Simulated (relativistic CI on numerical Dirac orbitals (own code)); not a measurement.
## Run report: Yb³⁺, relativistic CI calculation

- system: Yb³⁺.
- method: Dirac-Coulomb-Breit CI, KLI orbitals optimised for each configuration, model QED (radiative potential, 1s self-energy scaled to tabulated hydrogen-like ionisation energies), valence Slater integrals scaled by 0.9, multiplet model of core-to-valence dipole absorption in a parametric crystal field (relativistic CI on numerical Dirac orbitals, in-house)

## Input
```
atom Yb  Z=70  charge=3  electrons=67
nucleus A=174  rms_radius_fm=5.3108
hamiltonian dirac-coulomb  breit=on  qed=on  c_scale=1
orbitals kli  potential=per-configuration
slater_scale 0.9
correlation none
mixing on
configurations
  [Xe] 4f13
  [Ar] 3d9 4s2 4p6 4d10 4f14 5s2 5p6
end
absorption M4,5 T=80 lorentz=0.9 gauss=0.4
crystal_field C2v B20=-20 B22=-200 B40=90 B42=-500 B44=-50 B60=-110 B62=110 B64=-340 B66=700
```

Hardware: 1 CPU thread, shared host.

The program writes its results to a structured record and prints no log; tables and figures of this report are taken from that record.

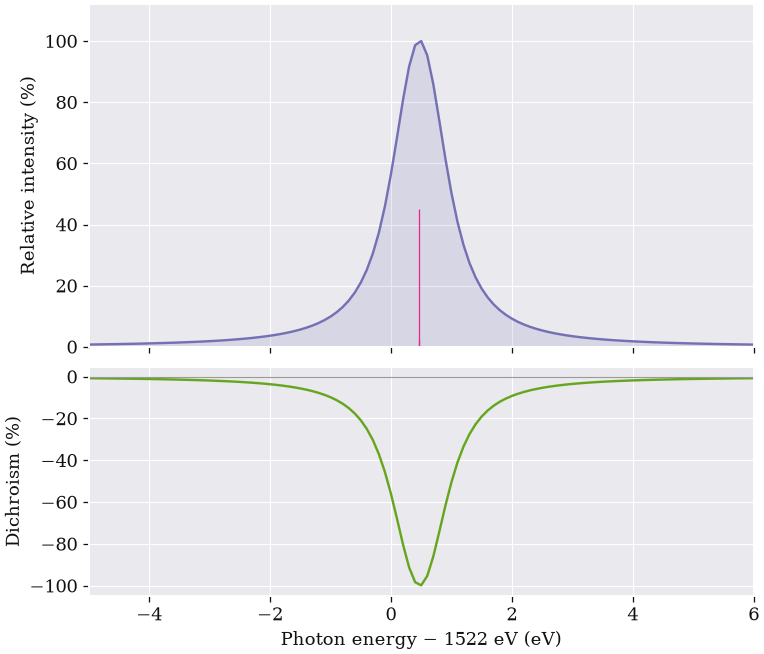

*M₄,₅ X-ray absorption of Yb³⁺, [Xe] 4f¹³, in a field of C2v symmetry with B20 = −20, B22 = −200, B40 = 90, B42 = −500, B44 = −50, B60 = −110, B62 = 110, B64 = −340, B66 = 700 cm⁻¹ (Wybourne parameters). Sticks are the strongest transitions, on a scale of their own. Multiplet model: relativistic Dirac–Coulomb–Breit theory, one configuration a step, Slater integrals scaled by 0.9, 80 K, Voigt broadening (Lorentzian 0.9 eV, Gaussian 0.4 eV full widths), computed with a radial Dirac CI code. Dichroism is for the ground state at zero temperature, magnetised by a magnetic field of 10 T along z.*

The main maxima lie at 1522.5 eV (100), heights in % of the largest; the centroid is at 1522.5 eV. The lower edge holds 1.00 of the intensity (branching ratio, edges parted at 1546 eV), and the core spin-orbit splitting of the orbitals is 49.3 eV. The ground state has S = 0.50. The circular dichroism (Δm = −1 less Δm = +1) is largest at 1522.5 eV, −100 % of the isotropic maximum; its integrals over the lower and upper edge are −0.333 and 0.000 of the sum over the three polarisations. The magnetised ground state has ⟨Lz⟩ = −1.00 and ⟨Sz⟩ = −0.17.

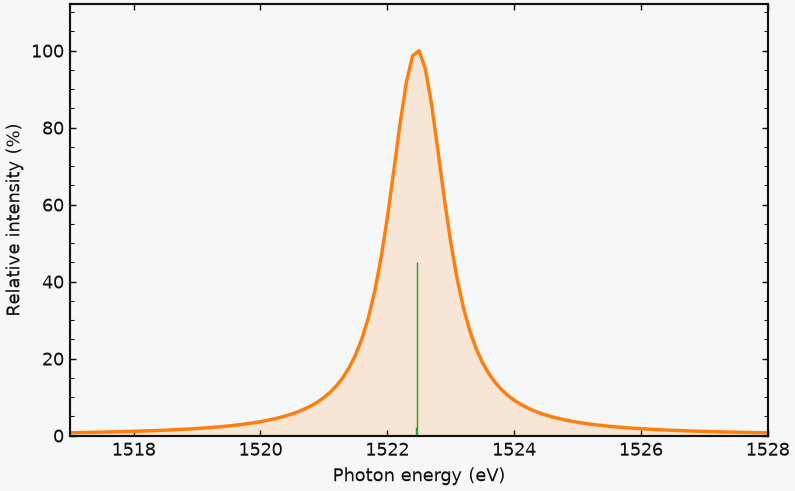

*M₄,₅ X-ray absorption of Yb IV (Yb³⁺), [Xe] 4f¹³, in a field of C2v symmetry with B20 = −20, B22 = −200, B40 = 90, B42 = −500, B44 = −50, B60 = −110, B62 = 110, B64 = −340, B66 = 700 cm⁻¹ (Wybourne parameters).*

The ground state has S = 0.50.

## Summary

- outcome: converged

## Notes

Caveats: free-ion energies, so absolute edge positions are off by a few eV from solids.
